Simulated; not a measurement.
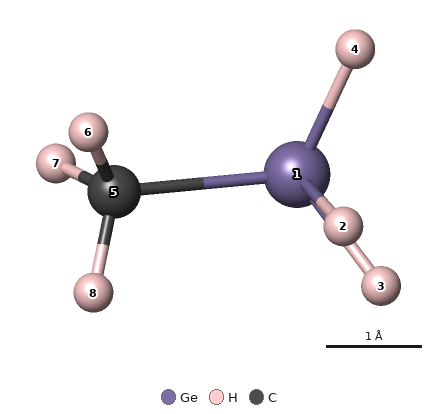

*The input geometry (ball-and-stick view, seen at a tilt; atoms are numbered from 1 in the order of the input). Sticks mark near contacts.*

Bond lengths as drawn: C–Ge 2.00 Å, C–H 1.10 to 1.11 Å and Ge–H 1.56 to 1.76 Å.

**Run report: CH6Ge, molecular dynamics (part 1 of 3)**

System: CH6Ge.
Method: RKS PBE-D4/def2-SVP.

It belongs to a series of runs on one base structure; here: dynamics from the highest image of the converged band. Figures and captions count atoms from 1; the log counts them from 0 in places.

What the program printed:
```
Engine: dft, aarch64-unknown-linux-gnu
Functional definition: PBE
  parameter kappa = 0.804
  parameter beta = 0.06672455060314922
  exchange = pbe_x(kappa = kappa, mu = beta*pi^2/3)
  correlation = pbe_c(beta = beta)
857 factors; their error is unknown
mean field evaluation 1: about -57625.7123 eV, gradient 5.3e1 eV
mean field evaluation 2: about -57613.0116 eV, gradient 7.9e1 eV
mean field evaluation 4: about -57632.2610 eV, gradient 6.4e0 eV
mean field evaluation 8: about -57632.4264 eV, gradient 2.2e-1 eV
mean field evaluation 16: about -57632.3806 eV, gradient 2.0e-4 eV
mean field -57632.38057099 eV, -2117.9509213532 hartree, gradient 4.1e-5 eV, S^2 0.000000; 0 other end points of the search recorded, 0 dependent functions left out
the calculation of the forces begins
reference -57632.38060306 eV, -2117.9509225320 hartree; 22, 22 occupied and 54, 54 virtual orbitals, 857 factors
md step     0: t =     0.00 fs  T =   100.0 K  F+E_penalty+E_count = -57632.48524503 eV  E_kin = 0.077556 eV  conserved = -57632.40768903 eV  (26 SCF iters)
these checks for a lower state are left out or cut short: starts, cluster_reference, orbital_swaps, neighbouring_geometries, increment
857 factors; their error is unknown
mean field -57632.37822666 eV, -2117.9508352006 hartree, gradient 2.5e-5 eV, S^2 0.000000; 0 other end points of the search recorded, 0 dependent functions left out
the calculation of the forces begins
reference -57632.37825875 eV, -2117.9508363799 hartree; 22, 22 occupied and 54, 54 virtual orbitals, 857 factors
md step     1: t =     0.50 fs  T =    97.2 K  F+E_penalty+E_count = -57632.48301423 eV  E_kin = 0.075364 eV  conserved = -57632.40764991 eV  (28 SCF iters)
[... from here on the SCF iterations and repeated set-up lines of each step are left out, up to the last step ...]
md step     2: t =     1.00 fs  T =    89.3 K  F+E_penalty+E_count = -57632.47682994 eV  E_kin = 0.069280 eV  conserved = -57632.40754946 eV  (28 SCF iters)
md step     3: t =     1.50 fs  T =    78.4 K  F+E_penalty+E_count = -57632.46825935 eV  E_kin = 0.060841 eV  conserved = -57632.40741849 eV  (28 SCF iters)
md step     4: t =     2.00 fs  T =    67.1 K  F+E_penalty+E_count = -57632.45935300 eV  E_kin = 0.052058 eV  conserved = -57632.40729530 eV  (29 SCF iters)
md step     5: t =     2.50 fs  T =    57.8 K  F+E_penalty+E_count = -57632.45204503 eV  E_kin = 0.044831 eV  conserved = -57632.40721358 eV  (28 SCF iters)
md step     6: t =     3.00 fs  T =    52.1 K  F+E_penalty+E_count = -57632.44762262 eV  E_kin = 0.040430 eV  conserved = -57632.40719240 eV  (28 SCF iters)
md step     7: t =     3.50 fs  T =    50.5 K  F+E_penalty+E_count = -57632.44642405 eV  E_kin = 0.039193 eV  conserved = -57632.40723125 eV  (29 SCF iters)
md step     8: t =     4.00 fs  T =    52.3 K  F+E_penalty+E_count = -57632.44784514 eV  E_kin = 0.040534 eV  conserved = -57632.40731132 eV  (28 SCF iters)
md step     9: t =     4.50 fs  T =    55.7 K  F+E_penalty+E_count = -57632.45063023 eV  E_kin = 0.043227 eV  conserved = -57632.40740320 eV  (28 SCF iters)
md step    10: t =     5.00 fs  T =    59.1 K  F+E_penalty+E_count = -57632.45333575 eV  E_kin = 0.045860 eV  conserved = -57632.40747594 eV  (29 SCF iters)
md step    11: t =     5.50 fs  T =    61.0 K  F+E_penalty+E_count = -57632.45482020 eV  E_kin = 0.047314 eV  conserved = -57632.40750571 eV  (28 SCF iters)
md step    12: t =     6.00 fs  T =    60.8 K  F+E_penalty+E_count = -57632.45462276 eV  E_kin = 0.047141 eV  conserved = -57632.40748186 eV  (28 SCF iters)
md step    13: t =     6.50 fs  T =    58.9 K  F+E_penalty+E_count = -57632.45312895 eV  E_kin = 0.045718 eV  conserved = -57632.40741071 eV  (29 SCF iters)
md step    14: t =     7.00 fs  T =    56.9 K  F+E_penalty+E_count = -57632.45146746 eV  E_kin = 0.044153 eV  conserved = -57632.40731490 eV  (29 SCF iters)
md step    15: t =     7.50 fs  T =    56.6 K  F+E_penalty+E_count = -57632.45114937 eV  E_kin = 0.043922 eV  conserved = -57632.40722786 eV  (28 SCF iters)
md step    16: t =     8.00 fs  T =    59.8 K  F+E_penalty+E_count = -57632.45354466 eV  E_kin = 0.046361 eV  conserved = -57632.40718332 eV  (28 SCF iters)
md step    17: t =     8.50 fs  T =    67.3 K  F+E_penalty+E_count = -57632.45936877 eV  E_kin = 0.052170 eV  conserved = -57632.40719866 eV  (28 SCF iters)
md step    18: t =     9.00 fs  T =    78.8 K  F+E_penalty+E_count = -57632.46839524 eV  E_kin = 0.061124 eV  conserved = -57632.40727093 eV  (27 SCF iters)
md step    19: t =     9.50 fs  T =    93.0 K  F+E_penalty+E_count = -57632.47951384 eV  E_kin = 0.072140 eV  conserved = -57632.40737396 eV  (27 SCF iters)
md step    20: t =    10.00 fs  T =   107.9 K  F+E_penalty+E_count = -57632.49113732 eV  E_kin = 0.083667 eV  conserved = -57632.40747061 eV  (27 SCF iters)
md step    21: t =    10.50 fs  T =   121.5 K  F+E_penalty+E_count = -57632.50178623 eV  E_kin = 0.094259 eV  conserved = -57632.40752679 eV  (27 SCF iters)
md step    22: t =    11.00 fs  T =   132.9 K  F+E_penalty+E_count = -57632.51062072 eV  E_kin = 0.103095 eV  conserved = -57632.40752617 eV  (27 SCF iters)
md step    23: t =    11.50 fs  T =   142.1 K  F+E_penalty+E_count = -57632.51770981 eV  E_kin = 0.110235 eV  conserved = -57632.40747501 eV  (27 SCF iters)
md step    24: t =    12.00 fs  T =   150.3 K  F+E_penalty+E_count = -57632.52395043 eV  E_kin = 0.116552 eV  conserved = -57632.40739836 eV  (27 SCF iters)
md step    25: t =    12.50 fs  T =   159.1 K  F+E_penalty+E_count = -57632.53068449 eV  E_kin = 0.123353 eV  conserved = -57632.40733106 eV  (27 SCF iters)
md step    26: t =    13.00 fs  T =   170.0 K  F+E_penalty+E_count = -57632.53915565 eV  E_kin = 0.131847 eV  conserved = -57632.40730907 eV  (26 SCF iters)
md step    27: t =    13.50 fs  T =   183.9 K  F+E_penalty+E_count = -57632.54996248 eV  E_kin = 0.142604 eV  conserved = -57632.40735817 eV  (26 SCF iters)
md step    28: t =    14.00 fs  T =   200.2 K  F+E_penalty+E_count = -57632.56271250 eV  E_kin = 0.155243 eV  conserved = -57632.40746906 eV  (26 SCF iters)
md step    29: t =    14.50 fs  T =   217.4 K  F+E_penalty+E_count = -57632.57617944 eV  E_kin = 0.168589 eV  conserved = -57632.40759057 eV  (26 SCF iters)
md step    30: t =    15.00 fs  T =   233.8 K  F+E_penalty+E_count = -57632.58902136 eV  E_kin = 0.181363 eV  conserved = -57632.40765839 eV  (27 SCF iters)
md step    31: t =    15.50 fs  T =   248.9 K  F+E_penalty+E_count = -57632.60068786 eV  E_kin = 0.193058 eV  conserved = -57632.40762987 eV  (27 SCF iters)
md step    32: t =    16.00 fs  T =   263.6 K  F+E_penalty+E_count = -57632.61198578 eV  E_kin = 0.204467 eV  conserved = -57632.40751842 eV  (27 SCF iters)
md step    33: t =    16.50 fs  T =   280.3 K  F+E_penalty+E_count = -57632.62480866 eV  E_kin = 0.217407 eV  conserved = -57632.40740153 eV  (27 SCF iters)
md step    34: t =    17.00 fs  T =   301.2 K  F+E_penalty+E_count = -57632.64095770 eV  E_kin = 0.233582 eV  conserved = -57632.40737573 eV  (27 SCF iters)
md step    35: t =    17.50 fs  T =   326.6 K  F+E_penalty+E_count = -57632.66076379 eV  E_kin = 0.253289 eV  conserved = -57632.40747504 eV  (27 SCF iters)
md step    36: t =    18.00 fs  T =   354.6 K  F+E_penalty+E_count = -57632.68263333 eV  E_kin = 0.274993 eV  conserved = -57632.40764080 eV  (27 SCF iters)
md step    37: t =    18.50 fs  T =   381.9 K  F+E_penalty+E_count = -57632.70392597 eV  E_kin = 0.296153 eV  conserved = -57632.40777312 eV  (27 SCF iters)
md step    38: t =    19.00 fs  T =   405.6 K  F+E_penalty+E_count = -57632.72242912 eV  E_kin = 0.314604 eV  conserved = -57632.40782529 eV  (27 SCF iters, 3 dispersion substeps)
md step    39: t =    19.50 fs  T =   424.9 K  F+E_penalty+E_count = -57632.73736279 eV  E_kin = 0.329570 eV  conserved = -57632.40779231 eV  (27 SCF iters, 3 dispersion substeps)
md step    40: t =    20.00 fs  T =   440.6 K  F+E_penalty+E_count = -57632.74945151 eV  E_kin = 0.341730 eV  conserved = -57632.40772144 eV  (27 SCF iters, 3 dispersion substeps)
md step    41: t =    20.50 fs  T =   454.2 K  F+E_penalty+E_count = -57632.75995589 eV  E_kin = 0.352293 eV  conserved = -57632.40766323 eV  (27 SCF iters, 3 dispersion substeps)
md step    42: t =    21.00 fs  T =   466.4 K  F+E_penalty+E_count = -57632.76929629 eV  E_kin = 0.361683 eV  conserved = -57632.40761369 eV  (27 SCF iters, 3 dispersion substeps)
md step    43: t =    21.50 fs  T =   476.9 K  F+E_penalty+E_count = -57632.77738564 eV  E_kin = 0.369848 eV  conserved = -57632.40753802 eV  (27 SCF iters, 3 dispersion substeps)
md step    44: t =    22.00 fs  T =   486.8 K  F+E_penalty+E_count = -57632.78498153 eV  E_kin = 0.377527 eV  conserved = -57632.40745434 eV  (27 SCF iters, 3 dispersion substeps)
md step    45: t =    22.50 fs  T =   497.7 K  F+E_penalty+E_count = -57632.79336660 eV  E_kin = 0.385964 eV  conserved = -57632.40740245 eV  (27 SCF iters, 3 dispersion substeps)
md step    46: t =    23.00 fs  T =   510.6 K  F+E_penalty+E_count = -57632.80342666 eV  E_kin = 0.396014 eV  conserved = -57632.40741285 eV  (27 SCF iters, 3 dispersion substeps)
md step    47: t =    23.50 fs  T =   525.8 K  F+E_penalty+E_count = -57632.81534042 eV  E_kin = 0.407828 eV  conserved = -57632.40751274 eV  (27 SCF iters, 3 dispersion substeps)
md step    48: t =    24.00 fs  T =   542.2 K  F+E_penalty+E_count = -57632.82822619 eV  E_kin = 0.420486 eV  conserved = -57632.40773990 eV  (26 SCF iters, 3 dispersion substeps)
md step    49: t =    24.50 fs  T =   555.8 K  F+E_penalty+E_count = -57632.83906812 eV  E_kin = 0.431028 eV  conserved = -57632.40803984 eV  (27 SCF iters, 3 dispersion substeps)
md step    50: t =    25.00 fs  T =   561.2 K  F+E_penalty+E_count = -57632.84349224 eV  E_kin = 0.435273 eV  conserved = -57632.40821957 eV  (27 SCF iters, 3 dispersion substeps)
md step    51: t =    25.50 fs  T =   555.8 K  F+E_penalty+E_count = -57632.83913853 eV  E_kin = 0.431055 eV  conserved = -57632.40808391 eV  (27 SCF iters, 3 dispersion substeps)
md step    52: t =    26.00 fs  T =   542.7 K  F+E_penalty+E_count = -57632.82856642 eV  E_kin = 0.420930 eV  conserved = -57632.40763638 eV  (27 SCF iters, 3 dispersion substeps)
md step    53: t =    26.50 fs  T =   530.7 K  F+E_penalty+E_count = -57632.81880513 eV  E_kin = 0.411606 eV  conserved = -57632.40719908 eV  (27 SCF iters, 3 dispersion substeps)
md step    54: t =    27.00 fs  T =   527.6 K  F+E_penalty+E_count = -57632.81640566 eV  E_kin = 0.409224 eV  conserved = -57632.40718159 eV  (27 SCF iters, 3 dispersion substeps)
md step    55: t =    27.50 fs  T =   533.7 K  F+E_penalty+E_count = -57632.82155014 eV  E_kin = 0.413918 eV  conserved = -57632.40763211 eV  (27 SCF iters, 3 dispersion substeps)
md step    56: t =    28.00 fs  T =   540.6 K  F+E_penalty+E_count = -57632.82742140 eV  E_kin = 0.419256 eV  conserved = -57632.40816500 eV  (27 SCF iters, 3 dispersion substeps)
md step    57: t =    28.50 fs  T =   538.2 K  F+E_penalty+E_count = -57632.82579923 eV  E_kin = 0.417423 eV  conserved = -57632.40837650 eV  (27 SCF iters, 3 dispersion substeps)
md step    58: t =    29.00 fs  T =   522.2 K  F+E_penalty+E_count = -57632.81314446 eV  E_kin = 0.404963 eV  conserved = -57632.40818180 eV  (27 SCF iters, 3 dispersion substeps)
md step    59: t =    29.50 fs  T =   495.7 K  F+E_penalty+E_count = -57632.79221212 eV  E_kin = 0.384446 eV  conserved = -57632.40776647 eV  (27 SCF iters, 3 dispersion substeps)
md step    60: t =    30.00 fs  T =   466.7 K  F+E_penalty+E_count = -57632.76932119 eV  E_kin = 0.361943 eV  conserved = -57632.40737824 eV  (27 SCF iters, 3 dispersion substeps)
md step    61: t =    30.50 fs  T =   442.3 K  F+E_penalty+E_count = -57632.75021898 eV  E_kin = 0.343069 eV  conserved = -57632.40715030 eV  (27 SCF iters, 3 dispersion substeps)
md step    62: t =    31.00 fs  T =   426.6 K  F+E_penalty+E_count = -57632.73792679 eV  E_kin = 0.330837 eV  conserved = -57632.40708982 eV  (27 SCF iters, 3 dispersion substeps)
md step    63: t =    31.50 fs  T =   420.2 K  F+E_penalty+E_count = -57632.73303906 eV  E_kin = 0.325862 eV  conserved = -57632.40717717 eV  (27 SCF iters, 3 dispersion substeps)
md step    64: t =    32.00 fs  T =   421.5 K  F+E_penalty+E_count = -57632.73428955 eV  E_kin = 0.326899 eV  conserved = -57632.40739009 eV  (27 SCF iters, 3 dispersion substeps)
md step    65: t =    32.50 fs  T =   427.0 K  F+E_penalty+E_count = -57632.73885776 eV  E_kin = 0.331135 eV  conserved = -57632.40772244 eV  (27 SCF iters, 3 dispersion substeps)
md step    66: t =    33.00 fs  T =   430.6 K  F+E_penalty+E_count = -57632.74209454 eV  E_kin = 0.333964 eV  conserved = -57632.40813068 eV  (27 SCF iters, 3 dispersion substeps)
md step    67: t =    33.50 fs  T =   424.8 K  F+E_penalty+E_count = -57632.73786594 eV  E_kin = 0.329433 eV  conserved = -57632.40843267 eV  (27 SCF iters, 3 dispersion substeps)
md step    68: t =    34.00 fs  T =   404.1 K  F+E_penalty+E_count = -57632.72176309 eV  E_kin = 0.313403 eV  conserved = -57632.40835985 eV  (27 SCF iters, 3 dispersion substeps)
md step    69: t =    34.50 fs  T =   370.9 K  F+E_penalty+E_count = -57632.69546122 eV  E_kin = 0.287681 eV  conserved = -57632.40778069 eV  (27 SCF iters, 3 dispersion substeps)
md step    70: t =    35.00 fs  T =   336.9 K  F+E_penalty+E_count = -57632.66828181 eV  E_kin = 0.261305 eV  conserved = -57632.40697710 eV  (27 SCF iters, 3 dispersion substeps)
md step    71: t =    35.50 fs  T =   317.0 K  F+E_penalty+E_count = -57632.65248332 eV  E_kin = 0.245891 eV  conserved = -57632.40659257 eV  (27 SCF iters, 3 dispersion substeps)
md step    72: t =    36.00 fs  T =   318.2 K  F+E_penalty+E_count = -57632.65377586 eV  E_kin = 0.246769 eV  conserved = -57632.40700685 eV  (27 SCF iters, 3 dispersion substeps)
md step    73: t =    36.50 fs  T =   332.8 K  F+E_penalty+E_count = -57632.66595817 eV  E_kin = 0.258094 eV  conserved = -57632.40786401 eV  (27 SCF iters, 3 dispersion substeps)
md step    74: t =    37.00 fs  T =   344.9 K  F+E_penalty+E_count = -57632.67601352 eV  E_kin = 0.267527 eV  conserved = -57632.40848698 eV  (27 SCF iters, 3 dispersion substeps)
md step    75: t =    37.50 fs  T =   342.4 K  F+E_penalty+E_count = -57632.67406380 eV  E_kin = 0.265520 eV  conserved = -57632.40854379 eV  (27 SCF iters, 3 dispersion substeps)
md step    76: t =    38.00 fs  T =   323.1 K  F+E_penalty+E_count = -57632.65874239 eV  E_kin = 0.250583 eV  conserved = -57632.40815939 eV  (27 SCF iters, 3 dispersion substeps)
md step    77: t =    38.50 fs  T =   294.1 K  F+E_penalty+E_count = -57632.63572508 eV  E_kin = 0.228091 eV  conserved = -57632.40763378 eV  (27 SCF iters, 3 dispersion substeps)
md step    78: t =    39.00 fs  T =   265.3 K  F+E_penalty+E_count = -57632.61298784 eV  E_kin = 0.205792 eV  conserved = -57632.40719630 eV  (27 SCF iters, 3 dispersion substeps)
md step    79: t =    39.50 fs  T =   245.0 K  F+E_penalty+E_count = -57632.59695716 eV  E_kin = 0.190022 eV  conserved = -57632.40693564 eV  (27 SCF iters, 3 dispersion substeps)
md step    80: t =    40.00 fs  T =   237.9 K  F+E_penalty+E_count = -57632.59136849 eV  E_kin = 0.184485 eV  conserved = -57632.40688332 eV  (27 SCF iters, 3 dispersion substeps)
md step    81: t =    40.50 fs  T =   245.1 K  F+E_penalty+E_count = -57632.59712593 eV  E_kin = 0.190056 eV  conserved = -57632.40706970 eV  (27 SCF iters, 3 dispersion substeps)
md step    82: t =    41.00 fs  T =   263.3 K  F+E_penalty+E_count = -57632.61172960 eV  E_kin = 0.204228 eV  conserved = -57632.40750197 eV  (27 SCF iters, 3 dispersion substeps)
md step    83: t =    41.50 fs  T =   284.6 K  F+E_penalty+E_count = -57632.62875027 eV  E_kin = 0.220687 eV  conserved = -57632.40806358 eV  (27 SCF iters, 3 dispersion substeps)
md step    84: t =    42.00 fs  T =   298.1 K  F+E_penalty+E_count = -57632.63963323 eV  E_kin = 0.231177 eV  conserved = -57632.40845653 eV  (27 SCF iters, 3 dispersion substeps)
md step    85: t =    42.50 fs  T =   297.0 K  F+E_penalty+E_count = -57632.63867512 eV  E_kin = 0.230330 eV  conserved = -57632.40834539 eV  (27 SCF iters, 3 dispersion substeps)
md step    86: t =    43.00 fs  T =   284.2 K  F+E_penalty+E_count = -57632.62806401 eV  E_kin = 0.220385 eV  conserved = -57632.40767951 eV  (27 SCF iters, 3 dispersion substeps)
md step    87: t =    43.50 fs  T =   272.3 K  F+E_penalty+E_count = -57632.61811342 eV  E_kin = 0.211168 eV  conserved = -57632.40694547 eV  (27 SCF iters, 3 dispersion substeps)
md step    88: t =    44.00 fs  T =   274.6 K  F+E_penalty+E_count = -57632.61977552 eV  E_kin = 0.212944 eV  conserved = -57632.40683112 eV  (27 SCF iters, 3 dispersion substeps)
md step    89: t =    44.50 fs  T =   293.1 K  F+E_penalty+E_count = -57632.63477406 eV  E_kin = 0.227333 eV  conserved = -57632.40744118 eV  (27 SCF iters, 3 dispersion substeps)
md step    90: t =    45.00 fs  T =   317.1 K  F+E_penalty+E_count = -57632.65411838 eV  E_kin = 0.245942 eV  conserved = -57632.40817635 eV  (27 SCF iters, 3 dispersion substeps)
md step    91: t =    45.50 fs  T =   332.9 K  F+E_penalty+E_count = -57632.66661123 eV  E_kin = 0.258147 eV  conserved = -57632.40846431 eV  (27 SCF iters, 3 dispersion substeps)
md step    92: t =    46.00 fs  T =   334.2 K  F+E_penalty+E_count = -57632.66744692 eV  E_kin = 0.259206 eV  conserved = -57632.40824077 eV  (27 SCF iters, 3 dispersion substeps)
md step    93: t =    46.50 fs  T =   324.8 K  F+E_penalty+E_count = -57632.65968896 eV  E_kin = 0.251906 eV  conserved = -57632.40778283 eV  (27 SCF iters, 3 dispersion substeps)
md step    94: t =    47.00 fs  T =   313.2 K  F+E_penalty+E_count = -57632.65025429 eV  E_kin = 0.242874 eV  conserved = -57632.40738073 eV  (27 SCF iters, 3 dispersion substeps)
md step    95: t =    47.50 fs  T =   306.9 K  F+E_penalty+E_count = -57632.64515620 eV  E_kin = 0.237988 eV  conserved = -57632.40716834 eV  (27 SCF iters, 3 dispersion substeps)
md step    96: t =    48.00 fs  T =   309.7 K  F+E_penalty+E_count = -57632.64734339 eV  E_kin = 0.240186 eV  conserved = -57632.40715739 eV  (27 SCF iters, 3 dispersion substeps)
md step    97: t =    48.50 fs  T =   321.7 K  F+E_penalty+E_count = -57632.65686964 eV  E_kin = 0.249530 eV  conserved = -57632.40734010 eV  (27 SCF iters, 3 dispersion substeps)
md step    98: t =    49.00 fs  T =   339.7 K  F+E_penalty+E_count = -57632.67113086 eV  E_kin = 0.263420 eV  conserved = -57632.40771093 eV  (27 SCF iters, 3 dispersion substeps)
md step    99: t =    49.50 fs  T =   356.4 K  F+E_penalty+E_count = -57632.68462996 eV  E_kin = 0.276438 eV  conserved = -57632.40819237 eV  (27 SCF iters, 3 dispersion substeps)
md step   100: t =    50.00 fs  T =   362.9 K  F+E_penalty+E_count = -57632.69003485 eV  E_kin = 0.281489 eV  conserved = -57632.40854560 eV  (28 SCF iters, 3 dispersion substeps)
md step   101: t =    50.50 fs  T =   353.0 K  F+E_penalty+E_count = -57632.68219027 eV  E_kin = 0.273743 eV  conserved = -57632.40844736 eV  (27 SCF iters, 3 dispersion substeps)
md step   102: t =    51.00 fs  T =   329.2 K  F+E_penalty+E_count = -57632.66312188 eV  E_kin = 0.255352 eV  conserved = -57632.40776976 eV  (27 SCF iters, 3 dispersion substeps)
md step   103: t =    51.50 fs  T =   305.0 K  F+E_penalty+E_count = -57632.64345072 eV  E_kin = 0.236542 eV  conserved = -57632.40690853 eV  (27 SCF iters, 3 dispersion substeps)
md step   104: t =    52.00 fs  T =   295.9 K  F+E_penalty+E_count = -57632.63608760 eV  E_kin = 0.229470 eV  conserved = -57632.40661747 eV  (27 SCF iters, 3 dispersion substeps)
md step   105: t =    52.50 fs  T =   307.0 K  F+E_penalty+E_count = -57632.64528800 eV  E_kin = 0.238083 eV  conserved = -57632.40720465 eV  (27 SCF iters, 3 dispersion substeps)
md step   106: t =    53.00 fs  T =   327.8 K  F+E_penalty+E_count = -57632.66234053 eV  E_kin = 0.254212 eV  conserved = -57632.40812851 eV  (27 SCF iters, 3 dispersion substeps)
md step   107: t =    53.50 fs  T =   341.2 K  F+E_penalty+E_count = -57632.67325143 eV  E_kin = 0.264598 eV  conserved = -57632.40865310 eV  (27 SCF iters, 3 dispersion substeps)
md step   108: t =    54.00 fs  T =   336.6 K  F+E_penalty+E_count = -57632.66961881 eV  E_kin = 0.261081 eV  conserved = -57632.40853808 eV  (27 SCF iters, 3 dispersion substeps)
md step   109: t =    54.50 fs  T =   315.5 K  F+E_penalty+E_count = -57632.65273638 eV  E_kin = 0.244724 eV  conserved = -57632.40801240 eV  (27 SCF iters, 3 dispersion substeps)
```

Timing: the PBE-D4/def2-SVP dynamics run behind this (8 atoms in its input) took 5.5 min of wall time on one thread of Arm Neoverse V1, with a peak memory of 0.13 GiB. Command: `dft run input.yaml --threads 1 --pin off --max-ram 2048MiB --backend cpu --events-out ev --progress --plain --runs-dir out`. The host was shared, and the program was a development build.
